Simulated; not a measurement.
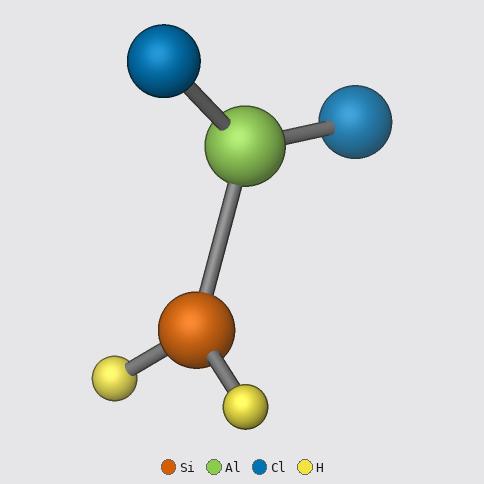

Charge +1, singlet. The geometry was computed by an optimisation with PBE0-D4/def2-TZVP. No frequency run is at hand to confirm it as a minimum. Method: RKS PBE0-D4/def2-TZVPP.

Predict the main results.

The species is AlCl₂H₂Si⁺ (`[SiH2+][Al]([Cl])[Cl]`).
- HOMO energy (Kohn–Sham orbital): −13.76 eV
- LUMO energy (Kohn–Sham orbital): −9.36 eV
- HOMO–LUMO gap: 4.40 eV

Run time: the PBE0-D4/def2-TZVPP run behind this (6 atoms in its input) took 4.2 s of wall time on 2 threads of Arm Neoverse V1. The host was shared, and the program was a development build.
